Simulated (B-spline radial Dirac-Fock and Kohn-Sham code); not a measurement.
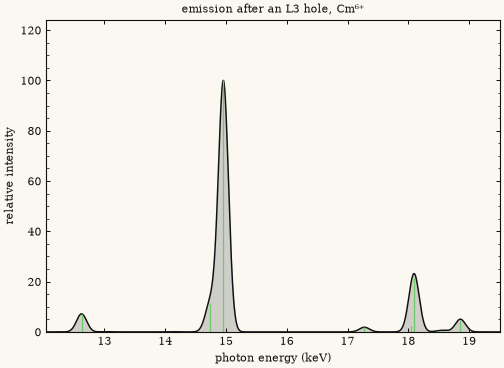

Figure. X-ray emission lines that fill an L3 (2p3/2) hole, broadened by a Gaussian of 200 eV full width, as by a silicon detector. Multiplet splitting by the open shell is left out. The figure is for curium in charge state +6 (Cm⁶⁺) ([Rn] 5f4), inside a Watson sphere of charge −6 and radius 1.8 Å that stands in for a crystal. The calculation used independent-particle rates on relativistic LDA orbitals of the hole state (multipoles to L = 3), energies from Dirac–Fock ΔSCF (a B-spline radial code).

The strongest line is L3-M5 (Lα1) at 14.957 keV with 66.6 % of the photons, then L3-N5 (Lβ2) at 18.099 keV (14 %), L3-M4 (Lα2) at 14.742 keV (7.6 %), L3-M1 (Ll) at 12.623 keV (4.8 %), L3-O5 at 18.856 keV (3.0 %). The hole has a width of 9.19 eV and a fluorescence yield of 0.475.
